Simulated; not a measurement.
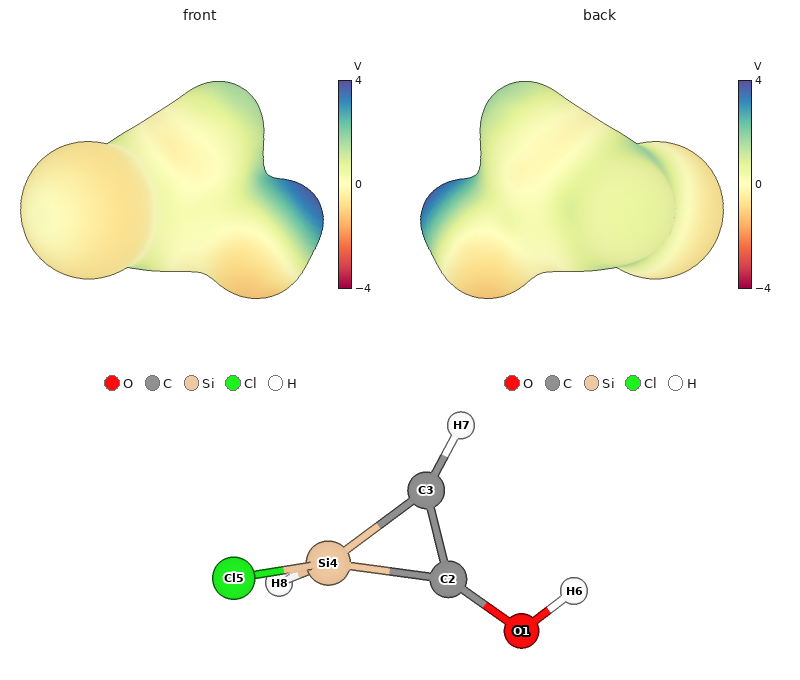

Figure. C$_{2}$H$_{3}$ClOSi (SMILES OC1=C[SiH]1Cl). The molecular electrostatic potential painted on the density surface at 0.004 e/bohr³, seen from the front and from behind; the colour scale runs from red (negative) to blue (positive). The bare structure is drawn below in the same view.

The calculation used RKS PBE/6-31G* in the program.

The calculation's input:

```
crystal:
  periodic: [false, false, false]
  atoms:
    - { symbol: O, position_ang: [1.6579, 0.3867, 0.9064] }
    - { symbol: C, position_ang: [0.5079, 0.6135, 0.1267] }
    - { symbol: C, position_ang: [-0.76, 0.2802, 0.4014] }
    - { symbol: Si, position_ang: [-0.138, -0.0946, -1.3014] }
    - { symbol: Cl, position_ang: [-0.1918, -2.1462, -1.1912] }
    - { symbol: H, position_ang: [1.3589, 0.6434, 1.8147] }
    - { symbol: H, position_ang: [-1.0598, -0.2077, 1.3066] }
    - { symbol: H, position_ang: [-1.2829, 0.4677, -2.119] }
basis:
  gaussian: { orbitals: "6-31G*" }
hamiltonian:
  xc: pbe
relax:
  f_tol: 0.015
  max_steps: 40
output:
  orbitals: {}
```

Launched as:

```sh
dft run input.yaml --threads 1 --pin off --max-ram 2048MiB --backend cpu --events-out ev --progress --plain --runs-dir out
```

The fields are those of the run's last geometry, not of the input's.

Where is the surface potential most negative and most positive?

The most negative region (about −1.1 V, or −25 kcal/mol for a unit charge) lies over O1, the most positive (about +3.7 V, or +85 kcal/mol for a unit charge) over H6. O1 is a likely acceptor of a hydrogen bond.

Timing: the PBE/6-31G* relaxation behind this (8 atoms in its input) took 38 s of wall time on one thread of Arm Neoverse V1, with a peak memory of 0.14 GiB. The host was shared with other jobs. The program was a development build.
